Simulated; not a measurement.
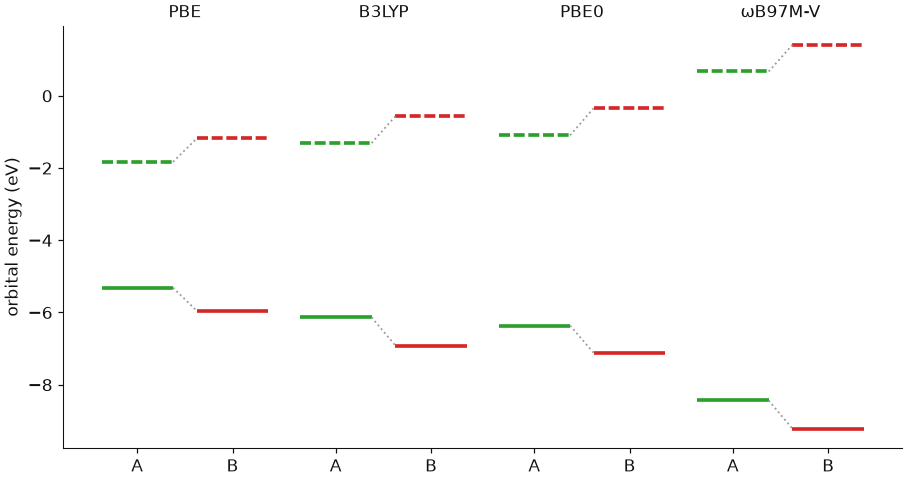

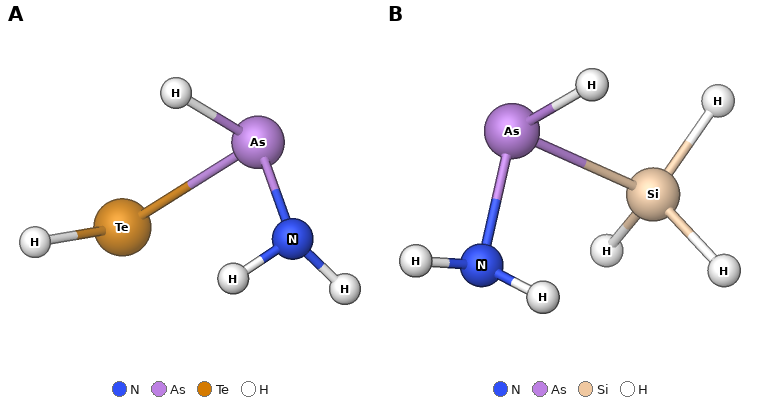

One change: A, AsNH₄Te (SMILES N[AsH][TeH]), becomes B, SiAsNH₆ (SMILES N[AsH][SiH3]). TeH on As is replaced by SiH₃. HOMO (solid) and LUMO (dashed) computed in def2-TZVPP at PBE0-D4/def2-TZVP geometries, both minima by their frequencies, gas phase. Empty levels above zero depend strongly on the basis.

What does the change do to HOMO and LUMO?

Answer. PBE: the HOMO falls by 0.64 eV, the LUMO rises by 0.65 eV, and the separation goes from 3.48 to 4.78 eV. B3LYP: the HOMO falls by 0.78 eV, the LUMO rises by 0.74 eV, and the separation goes from 4.83 to 6.35 eV. PBE0: the HOMO falls by 0.77 eV, the LUMO rises by 0.76 eV, and the separation goes from 5.27 to 6.79 eV. ωB97M-V: the HOMO falls by 0.78 eV, the LUMO rises by 0.74 eV, and the separation goes from 9.11 to 10.63 eV.

Do the functionals agree on the effect?

Answer. They agree on the direction for both levels; the HOMO shift lies between −0.78 and −0.64 eV and the LUMO shift between 0.65 and 0.76 eV, while the separations themselves differ by up to 5.9 eV between functionals.

Known limits of this run: core potentials past krypton; spin-orbit coupling is left out, and with Te it can shift these values.
